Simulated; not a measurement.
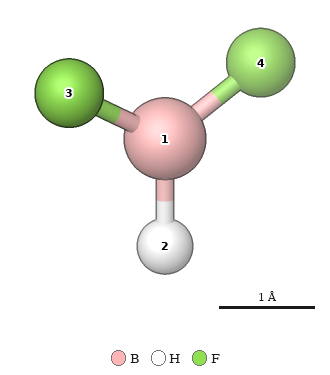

The starting structure (ball-and-stick view, seen at a tilt; atoms are numbered from 1 in the order of the input). Bond lengths as drawn: B–F 1.32 Å and B–H 1.19 Å.

**BHF2: molecular dynamics (part 1 of 2)**

- system: BHF2
- method: RKS PBE0-D4/6-31G*

One setting was made poor on purpose. It belongs to a series of runs on one base structure; here: dynamics from the start. Figures and captions count atoms from 1; the log counts them from 0 in places.

## The program's output
```
Engine: dft, aarch64-unknown-linux-gnu
Functional definition: PBE0
  parameter a = 0.25
  parameter kappa = 0.804
  parameter beta = 0.06672455060314922
  exchange = (1 - a)*pbe_x(kappa = kappa, mu = beta*pi^2/3) + a*exact_x
  correlation = pbe_c(beta = beta)
467 factors; integrals over basis functions are off by at most 4.0e-4 eV
mean field evaluation 1: about -6121.7114 eV, gradient 3.0e1 eV
mean field evaluation 2: about -6120.6744 eV, gradient 4.1e1 eV
mean field evaluation 4: about -6122.9569 eV, gradient 2.6e-1 eV
mean field evaluation 8: about -6122.9562 eV, gradient 5.0e-4 eV
mean field -6122.95620624 eV, -225.0144902905 hartree, gradient 2.7e-5 eV, S^2 0.000000; 0 other end points of the search recorded, 0 dependent functions left out
the calculation of the forces begins
reference -6122.95621809 eV, -225.0144907260 hartree; 12, 12 occupied and 35, 35 virtual orbitals, 467 factors
md step     0: t =     0.00 fs  T =  2000.0 K  F+E_penalty+E_count = -6122.98001633 eV  E_kin = 0.517040 eV  conserved = -6122.46297633 eV  (21 SCF iters)
these checks for a lower state are left out or cut short: starts, cluster_reference, orbital_swaps, neighbouring_geometries, increment
467 factors; integrals over basis functions are off by at most 5.5e-4 eV
mean field evaluation 16: about -6122.7989 eV, gradient 4.7e-5 eV
mean field -6122.79886549 eV, -225.0087081247 hartree, gradient 7.0e-5 eV, S^2 0.000000; 0 other end points of the search recorded, 0 dependent functions left out
[... from here on the field's lines of each further geometry are left out, up to the last ...]
md step     1: t =     2.00 fs  T =  1481.8 K  F+E_penalty+E_count = -6122.82321803 eV  E_kin = 0.383079 eV  conserved = -6122.44014942 eV  (22 SCF iters, 5 dispersion substeps)
md step     2: t =     4.00 fs  T =   773.8 K  F+E_penalty+E_count = -6122.62534980 eV  E_kin = 0.200033 eV  conserved = -6122.42538911 eV  (22 SCF iters, 5 dispersion substeps)
md step     3: t =     6.00 fs  T =   643.6 K  F+E_penalty+E_count = -6122.60487640 eV  E_kin = 0.166379 eV  conserved = -6122.43869704 eV  (22 SCF iters, 5 dispersion substeps)
md step     4: t =     8.00 fs  T =   515.4 K  F+E_penalty+E_count = -6122.57590785 eV  E_kin = 0.133229 eV  conserved = -6122.44306321 eV  (22 SCF iters, 5 dispersion substeps)
md step     5: t =    10.00 fs  T =   625.7 K  F+E_penalty+E_count = -6122.57842637 eV  E_kin = 0.161764 eV  conserved = -6122.41731880 eV  (22 SCF iters, 5 dispersion substeps)
md step     6: t =    12.00 fs  T =  1301.6 K  F+E_penalty+E_count = -6122.79780591 eV  E_kin = 0.336482 eV  conserved = -6122.46257730 eV  (22 SCF iters, 5 dispersion substeps)
md step     7: t =    14.00 fs  T =  1090.7 K  F+E_penalty+E_count = -6122.71829921 eV  E_kin = 0.281978 eV  conserved = -6122.43840367 eV  (22 SCF iters, 5 dispersion substeps)
md step     8: t =    16.00 fs  T =   741.3 K  F+E_penalty+E_count = -6122.61350278 eV  E_kin = 0.191645 eV  conserved = -6122.42466159 eV  (23 SCF iters, 5 dispersion substeps)
md step     9: t =    18.00 fs  T =   989.9 K  F+E_penalty+E_count = -6122.69407599 eV  E_kin = 0.255912 eV  conserved = -6122.44176580 eV  (23 SCF iters, 5 dispersion substeps)
md step    10: t =    20.00 fs  T =   975.0 K  F+E_penalty+E_count = -6122.70209130 eV  E_kin = 0.252058 eV  conserved = -6122.45464674 eV  (22 SCF iters, 5 dispersion substeps)
md step    11: t =    22.00 fs  T =   810.8 K  F+E_penalty+E_count = -6122.61593442 eV  E_kin = 0.209600 eV  conserved = -6122.41196481 eV  (23 SCF iters, 5 dispersion substeps)
md step    12: t =    24.00 fs  T =  1215.8 K  F+E_penalty+E_count = -6122.76998400 eV  E_kin = 0.314309 eV  conserved = -6122.46258960 eV  (22 SCF iters, 5 dispersion substeps)
md step    13: t =    26.00 fs  T =   766.5 K  F+E_penalty+E_count = -6122.61466016 eV  E_kin = 0.198143 eV  conserved = -6122.42477412 eV  (22 SCF iters, 5 dispersion substeps)
md step    14: t =    28.00 fs  T =   671.2 K  F+E_penalty+E_count = -6122.58065872 eV  E_kin = 0.173530 eV  conserved = -6122.41645585 eV  (21 SCF iters, 5 dispersion substeps)
md step    15: t =    30.00 fs  T =  1404.1 K  F+E_penalty+E_count = -6122.80029215 eV  E_kin = 0.362976 eV  conserved = -6122.44834059 eV  (22 SCF iters, 5 dispersion substeps)
md step    16: t =    32.00 fs  T =  1442.6 K  F+E_penalty+E_count = -6122.81291141 eV  E_kin = 0.372942 eV  conserved = -6122.45342313 eV  (22 SCF iters, 5 dispersion substeps)
md step    17: t =    34.00 fs  T =  1213.0 K  F+E_penalty+E_count = -6122.71165714 eV  E_kin = 0.313589 eV  conserved = -6122.41388180 eV  (22 SCF iters, 5 dispersion substeps)
md step    18: t =    36.00 fs  T =  1443.7 K  F+E_penalty+E_count = -6122.81217540 eV  E_kin = 0.373232 eV  conserved = -6122.45723811 eV  (22 SCF iters, 5 dispersion substeps)
md step    19: t =    38.00 fs  T =   709.4 K  F+E_penalty+E_count = -6122.58108559 eV  E_kin = 0.183400 eV  conserved = -6122.41807034 eV  (21 SCF iters, 5 dispersion substeps)
md step    20: t =    40.00 fs  T =   439.1 K  F+E_penalty+E_count = -6122.50206113 eV  E_kin = 0.113518 eV  conserved = -6122.41012465 eV  (22 SCF iters, 5 dispersion substeps)
md step    21: t =    42.00 fs  T =  1085.4 K  F+E_penalty+E_count = -6122.70018965 eV  E_kin = 0.280590 eV  conserved = -6122.44291215 eV  (22 SCF iters, 5 dispersion substeps)
md step    22: t =    44.00 fs  T =  1053.1 K  F+E_penalty+E_count = -6122.69522800 eV  E_kin = 0.272240 eV  conserved = -6122.44884570 eV  (22 SCF iters, 5 dispersion substeps)
md step    23: t =    46.00 fs  T =   946.5 K  F+E_penalty+E_count = -6122.63045348 eV  E_kin = 0.244690 eV  conserved = -6122.41411874 eV  (22 SCF iters, 5 dispersion substeps)
md step    24: t =    48.00 fs  T =  1265.2 K  F+E_penalty+E_count = -6122.75243042 eV  E_kin = 0.327086 eV  conserved = -6122.45660651 eV  (22 SCF iters, 5 dispersion substeps)
md step    25: t =    50.00 fs  T =   447.7 K  F+E_penalty+E_count = -6122.48539652 eV  E_kin = 0.115749 eV  conserved = -6122.40324516 eV  (22 SCF iters, 5 dispersion substeps)
md step    26: t =    52.00 fs  T =   555.8 K  F+E_penalty+E_count = -6122.51266271 eV  E_kin = 0.143692 eV  conserved = -6122.40403251 eV  (21 SCF iters, 5 dispersion substeps)
md step    27: t =    54.00 fs  T =  1630.2 K  F+E_penalty+E_count = -6122.83573565 eV  E_kin = 0.421436 eV  conserved = -6122.45274112 eV  (22 SCF iters, 5 dispersion substeps)
md step    28: t =    56.00 fs  T =  1516.1 K  F+E_penalty+E_count = -6122.78011195 eV  E_kin = 0.391938 eV  conserved = -6122.43159553 eV  (22 SCF iters, 5 dispersion substeps)
md step    29: t =    58.00 fs  T =  1302.9 K  F+E_penalty+E_count = -6122.71367747 eV  E_kin = 0.336818 eV  conserved = -6122.42486026 eV  (22 SCF iters, 5 dispersion substeps)
md step    30: t =    60.00 fs  T =  1336.0 K  F+E_penalty+E_count = -6122.73222848 eV  E_kin = 0.345385 eV  conserved = -6122.43926943 eV  (22 SCF iters, 5 dispersion substeps)
md step    31: t =    62.00 fs  T =   646.1 K  F+E_penalty+E_count = -6122.51524221 eV  E_kin = 0.167034 eV  conserved = -6122.40406267 eV  (23 SCF iters, 5 dispersion substeps)
md step    32: t =    64.00 fs  T =   737.9 K  F+E_penalty+E_count = -6122.54002356 eV  E_kin = 0.190766 eV  conserved = -6122.40763025 eV  (22 SCF iters, 5 dispersion substeps)
md step    33: t =    66.00 fs  T =  1454.2 K  F+E_penalty+E_count = -6122.75680585 eV  E_kin = 0.375934 eV  conserved = -6122.44341840 eV  (22 SCF iters, 5 dispersion substeps)
md step    34: t =    68.00 fs  T =  1277.2 K  F+E_penalty+E_count = -6122.68275708 eV  E_kin = 0.330186 eV  conserved = -6122.42046075 eV  (22 SCF iters, 5 dispersion substeps)
md step    35: t =    70.00 fs  T =  1272.6 K  F+E_penalty+E_count = -6122.68220067 eV  E_kin = 0.329001 eV  conserved = -6122.42623018 eV  (22 SCF iters, 5 dispersion substeps)
md step    36: t =    72.00 fs  T =  1387.9 K  F+E_penalty+E_count = -6122.71903103 eV  E_kin = 0.358807 eV  conserved = -6122.43878128 eV  (25 SCF iters, 5 dispersion substeps)
md step    37: t =    74.00 fs  T =   787.8 K  F+E_penalty+E_count = -6122.52473788 eV  E_kin = 0.203652 eV  conserved = -6122.40428960 eV  (22 SCF iters, 5 dispersion substeps)
md step    38: t =    76.00 fs  T =   921.8 K  F+E_penalty+E_count = -6122.56222067 eV  E_kin = 0.238296 eV  conserved = -6122.41092928 eV  (21 SCF iters, 5 dispersion substeps)
md step    39: t =    78.00 fs  T =  1488.4 K  F+E_penalty+E_count = -6122.73890577 eV  E_kin = 0.384777 eV  conserved = -6122.44668849 eV  (22 SCF iters, 5 dispersion substeps)
the calculation of the forces begins
reference -6122.55270948 eV, -224.9996620583 hartree; 12, 12 occupied and 35, 35 virtual orbitals, 467 factors
467 factors; integrals over basis functions are off by at most 3.2e-4 eV
mean field evaluation 256: about -6122.5527 eV, gradient 3.1e-5 eV
mean field -6122.55269771 eV, -224.9996616256 hartree, gradient 6.3e-5 eV, S^2 0.000000; 1 other end points of the search recorded, 0 dependent functions left out
the calculation of the forces begins
reference -6122.55270948 eV, -224.9996620583 hartree; 12, 12 occupied and 35, 35 virtual orbitals, 467 factors
md step    40: t =    80.00 fs  T =   983.7 K  F+E_penalty+E_count = -6122.57627531 eV  E_kin = 0.254294 eV  conserved = -6122.42038575 eV  (21 SCF iters, 5 dispersion substeps)
```

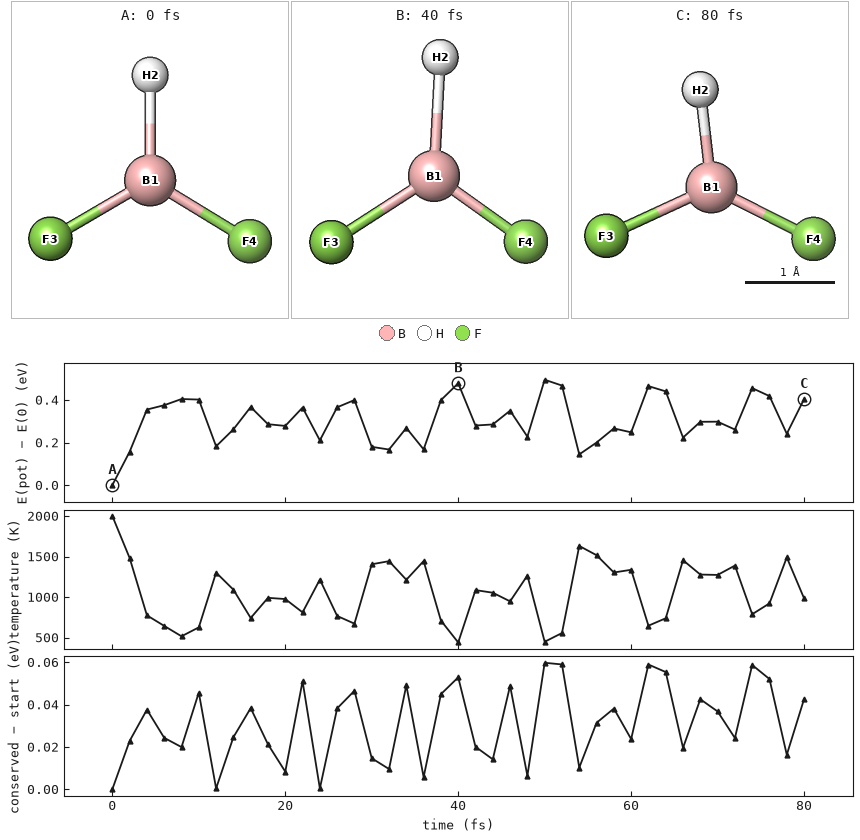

Frames of the molecular dynamics (ball-and-stick, seen on its broad side) above the curves, on which the letters mark them. The trajectory kept here has 41 frames over 80 fs. The temperature starts at 2000 K, ranges from 439 to 2000 K and averages 1073 K over the second half. The potential energy ends 0.404 eV above its first value. The conserved quantity stays within 0.06 eV. After an unweighted best fit of the last frame on the first, the root-mean-square displacement is 0.11 Å.

```
Total energy: -6122.57628709 eV, -225.0005285192 hartree
Atom 0 at    -0.019612    -0.040172    -0.068980 Å, force     1.819769     1.221199    -0.401783 eV/Å
Atom 1 at     0.133333     0.177396     1.012464 Å, force    -0.574192    -0.117935     2.854867 eV/Å
Atom 2 at     1.176678     0.015825    -0.639869 Å, force    -0.611918    -0.611740    -1.350589 eV/Å
Atom 3 at    -1.172593    -0.002379    -0.642979 Å, force    -0.633658    -0.491524    -1.102495 eV/Å
Dipole moment:    -0.056252    -0.066474     0.077032 e Å
```

## Trajectory as extended XYZ (Å, eV, eV/Å), 41 frames, from step=0 to step=40
```
4
Properties=species:S:1:pos:R:3:forces:R:3 step=0 time_fs=0.0 energy=-6122.98002 temperature=2000.0
B     0.0000    0.0000    0.0068    0.0000   0.0000   0.0074
H     0.0000    0.0000    1.1991    0.0000   0.0000  -0.0020
F     1.1298    0.0000   -0.6679    0.0026   0.0000  -0.0027
F    -1.1298    0.0000   -0.6679   -0.0026   0.0000  -0.0027
4
Properties=species:S:1:pos:R:3:forces:R:3 step=1 time_fs=2.0 energy=-6122.82322 temperature=1481.8
B     0.0268   -0.0148    0.0038   -2.4064   0.5770   1.2078
H    -0.0992    0.0575    1.2723    0.6403  -0.2585  -1.6879
F     1.1408    0.0027   -0.6688    0.2949  -0.1441  -0.0102
F    -1.1508    0.0027   -0.6692    1.4711  -0.1743   0.4903
4
Properties=species:S:1:pos:R:3:forces:R:3 step=2 time_fs=4.0 energy=-6122.62535 temperature=773.8
B     0.0449   -0.0276    0.0051   -3.8143   1.0736   1.1334
H    -0.1738    0.1051    1.2810    1.1209  -0.4892  -1.9261
F     1.1525    0.0051   -0.6697    0.2939  -0.2497   0.0663
F    -1.1688    0.0050   -0.6695    2.3994  -0.3347   0.7265
4
Properties=species:S:1:pos:R:3:forces:R:3 step=3 time_fs=6.0 energy=-6122.60488 temperature=643.6
B     0.0495   -0.0366    0.0105   -3.8474   1.3468  -0.2430
H    -0.2055    0.1340    1.2158    1.2241  -0.5379  -0.8560
F     1.1647    0.0070   -0.6705   -0.1827  -0.3456   0.3537
F    -1.1820    0.0067   -0.6683    2.8060  -0.4633   0.7453
4
Properties=species:S:1:pos:R:3:forces:R:3 step=4 time_fs=8.0 energy=-6122.57591 temperature=515.4
B     0.0403   -0.0407    0.0150   -2.6668   1.2277  -3.0802
H    -0.1904    0.1423    1.1178    0.8099  -0.2559   1.7235
F     1.1766    0.0082   -0.6706   -0.9457  -0.4299   0.7184
F    -1.1894    0.0074   -0.6656    2.8026  -0.5418   0.6383
4
Properties=species:S:1:pos:R:3:forces:R:3 step=5 time_fs=10.0 energy=-6122.57843 temperature=625.7
B     0.0216   -0.0405    0.0085   -1.3087   1.0813  -4.2607
H    -0.1442    0.1408    1.0857    0.4743  -0.0764   2.9227
F     1.1866    0.0085   -0.6692   -1.6328  -0.4660   0.8711
F    -1.1912    0.0070   -0.6616    2.4672  -0.5389   0.4669
4
Properties=species:S:1:pos:R:3:forces:R:3 step=6 time_fs=12.0 energy=-6122.79781 temperature=1301.6
B    -0.0018   -0.0364   -0.0132    0.0075   1.3147  -0.9053
H    -0.0799    0.1364    1.1656    0.3874  -0.4410   0.0513
F     1.1933    0.0079   -0.6660   -2.0926  -0.4305   0.7337
F    -1.1880    0.0056   -0.6567    1.6978  -0.4432   0.1203
4
Properties=species:S:1:pos:R:3:forces:R:3 step=7 time_fs=14.0 energy=-6122.71830 temperature=1090.7
B    -0.0253   -0.0276   -0.0382    2.0138   1.1497   1.9227
H    -0.0005    0.1151    1.2476   -0.0928  -0.5164  -1.9190
F     1.1957    0.0064   -0.6613   -2.3657  -0.3362   0.4734
F    -1.1813    0.0032   -0.6515    0.4447  -0.2971  -0.4771
4
Properties=species:S:1:pos:R:3:forces:R:3 step=8 time_fs=16.0 energy=-6122.61350 temperature=741.3
B    -0.0415   -0.0146   -0.0563    3.8550   0.6813   3.2329
H     0.0753    0.0739    1.2562   -0.5977  -0.3235  -2.2238
F     1.1933    0.0042   -0.6557   -2.3624  -0.2019   0.1173
F    -1.1737    0.0002   -0.6473   -0.8949  -0.1558  -1.1264
4
Properties=species:S:1:pos:R:3:forces:R:3 step=9 time_fs=18.0 energy=-6122.69408 temperature=989.9
B    -0.0440    0.0007   -0.0630    4.3800   0.1098   2.8870
H     0.1284    0.0203    1.1795   -0.8804  -0.0440  -1.0911
F     1.1861    0.0016   -0.6498   -1.9561  -0.0337  -0.3727
F    -1.1679   -0.0031   -0.6453   -1.5435  -0.0321  -1.4232
4
Properties=species:S:1:pos:R:3:forces:R:3 step=10 time_fs=20.0 energy=-6122.70209 temperature=975.0
B    -0.0309    0.0165   -0.0593    2.9257  -0.3803   0.1622
H     0.1478   -0.0351    1.0608   -0.7093   0.0964   1.9854
F     1.1749   -0.0011   -0.6447   -1.0966   0.1651  -0.9769
F    -1.1652   -0.0065   -0.6462   -1.1199   0.1187  -1.1707
```

Cost: the PBE0-D4/6-31G* dynamics run behind this (4 atoms in its input) took 31 s on one thread of Arm Neoverse V1, with a peak memory of 0.085 GiB. Launch command: `dft run input.yaml --threads 1 --pin off --max-ram 2048MiB --backend cpu --events-out ev --progress --plain --runs-dir out`. The host was shared, and the program was a development build.
